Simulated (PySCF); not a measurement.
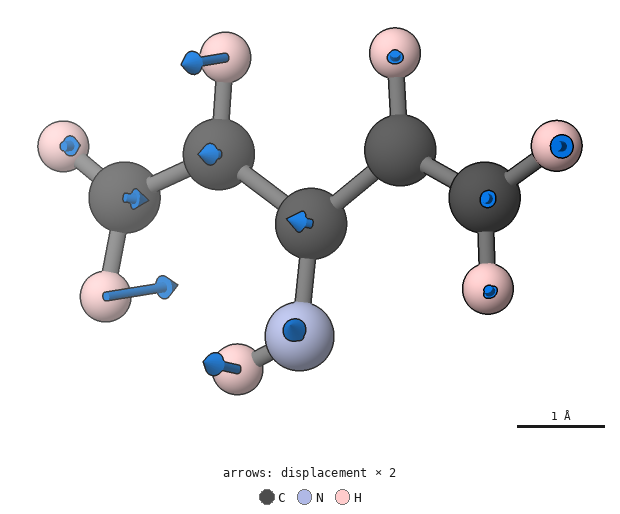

A relaxation of C₅H₇N. The starting structure is drawn; blue arrows show the displacements, 2 times their true length. The two geometries are superimposed by the best rigid fit.

The picture is a ball-and-stick view, seen at a tilt.

The start comes from MMFF94s. Its atoms were then displaced at random by about 0.03 Å.

The calculation used PySCF 2.14.0, density-fitted response routines, PBE0-D3(BJ)/def2-SVP geometry optimisation, gas phase. 

What happened in the run?

Answer. The energy falls by 23.6 kcal/mol in 14 geometry steps. The atom that moves furthest after the best rigid fit is an H atom (0.58 Å). Largest moves by element: H 0.58 Å, N 0.27 Å, C 0.18 Å. Among the contacts that change: H–N 0.906 → 1.024 Å, C–H 1.160 → 1.095 Å, C–H 1.030 → 1.092 Å, C–C 1.395 → 1.336 Å. Bond angles that change, for instance: N–C–C 129.7° → 119.6°, C–N–H 118.7° → 110.4°, C–C–N 117.8° → 125.0°. Among other motions, groups turn about C–C by about 20°. The run took 69 s on 1 thread of Arm Neoverse V1, with other jobs on the host.
